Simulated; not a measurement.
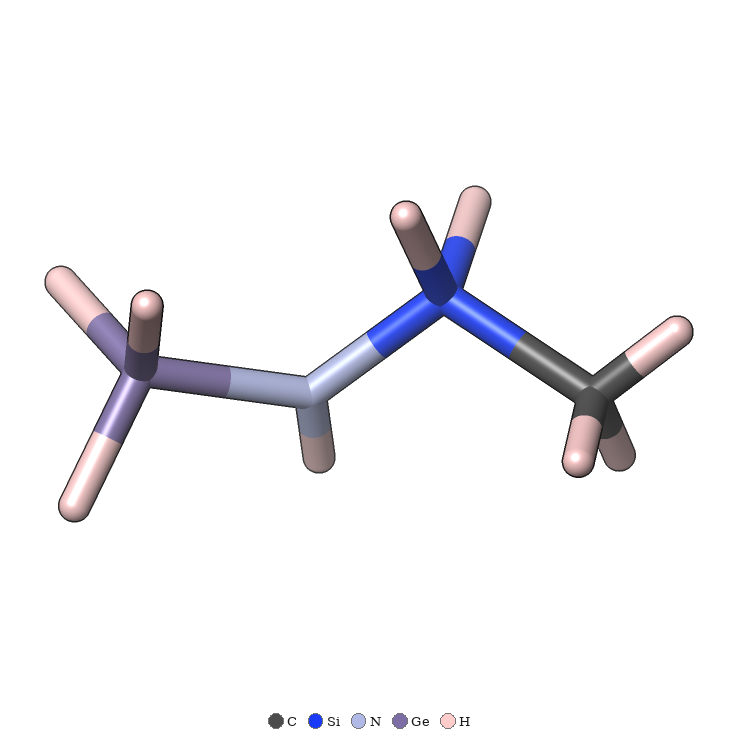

The structure as it stands in the input.

The calculation was set up as follows.

```yaml
crystal:
  periodic: [false, false, false]
  atoms:
    - {symbol: C, position_ang: [0.556902, 2.050464, -0.850962]}
    - {symbol: Si, position_ang: [-0.402855, 0.452206, -0.765527]}
    - {symbol: N, position_ang: [0.426285, -0.738571, 0.162156]}
    - {symbol: Ge, position_ang: [-0.303306, -1.920155, 1.365190]}
    - {symbol: H, position_ang: [0.015165, 2.792470, -1.443892]}
    - {symbol: H, position_ang: [0.724578, 2.459948, 0.147604]}
    - {symbol: H, position_ang: [1.530813, 1.896107, -1.323698]}
    - {symbol: H, position_ang: [-0.674546, 0.007071, -2.166421]}
    - {symbol: H, position_ang: [-1.716230, 0.651349, -0.092900]}
    - {symbol: H, position_ang: [1.363858, -0.977064, -0.127395]}
    - {symbol: H, position_ang: [-1.509118, -1.222891, 2.008439]}
    - {symbol: H, position_ang: [0.770125, -2.256821, 2.415427]}
    - {symbol: H, position_ang: [-0.761371, -3.228814, 0.686880]}
basis:
  gaussian: {orbitals: def2-SVP}
hamiltonian: {xc: {name: PBE}, dispersion: d3bj}
md: {timestep: 1 fs, n_steps: 50, ensemble: nve, temperature: 700, initial_velocities: maxwell_boltzmann, seed: 166}
```

Command:

```sh
dft run in.yaml --threads 4 --pin off --events-out ev --progress --plain --max-ram 10444MiB
```

Result (its end):

```
mean field -67041.89733825 eV, -2463.7442845504 hartree, gradient 1.0e-5 eV, S^2 0.000000; 1 other end points of the search recorded, 0 dependent functions left out
the calculation of the forces begins
reference -67041.89738226 eV, -2463.7442861680 hartree; 34, 34 occupied and 89, 89 virtual orbitals, 1399 factors
md step    50: t =    50.00 fs  T =   418.9 K  F+E_penalty+E_count = -67042.16176634 eV  E_kin = 0.595609 eV  conserved = -67041.56615781 eV  (28 SCF iters, 3 dispersion substeps)
Total energy: -67042.16181036 eV, -2463.7540037213 hartree
Atom 0 at     0.323355     2.179030    -0.555674 Å, force     0.477004     0.662170     0.454197 eV/Å
Atom 1 at    -0.257410     0.437323    -0.966507 Å, force     0.234128    -1.777059     0.103016 eV/Å
Atom 2 at     0.394773    -1.055312    -0.123634 Å, force     0.714904     0.462464    -0.399016 eV/Å
Atom 3 at    -0.310017    -1.881401     1.439464 Å, force     0.213748     1.526898    -1.074534 eV/Å
Atom 4 at    -0.600868     2.822876    -0.704719 Å, force     0.759071    -0.256470     0.182490 eV/Å
Atom 5 at     0.576035     2.143153     0.551427 Å, force    -0.171989     0.402696    -0.693140 eV/Å
Atom 6 at     1.208374     2.641278    -1.129230 Å, force    -0.977181    -0.698709     0.593040 eV/Å
Atom 7 at    -0.056064     0.181318    -2.440087 Å, force    -0.015795     0.032110    -0.026945 eV/Å
Atom 8 at    -1.743624     0.410476    -0.660204 Å, force     0.180037    -0.026642     0.049467 eV/Å
Atom 9 at     1.357144    -1.408497    -0.413838 Å, force    -1.381779     0.581231     0.403866 eV/Å
Atom 10 at    -0.271956    -0.840078     2.574800 Å, force    -0.421117     0.232911     0.203341 eV/Å
Atom 11 at     0.612077    -2.918404     1.972354 Å, force     0.762292    -1.039809     0.065873 eV/Å
Atom 12 at    -1.685916    -2.419060     1.054274 Å, force    -0.373323    -0.101791     0.138345 eV/Å
Dipole moment:     0.187840     0.026173     0.098262 e Å
```

The calculation finished and met its thresholds.

Time and hardware: the calculation behind this (13 atoms in its input) took 56 s of wall time on 4 threads of Arm Neoverse V2. The host was shared with other jobs. The program was a development build.
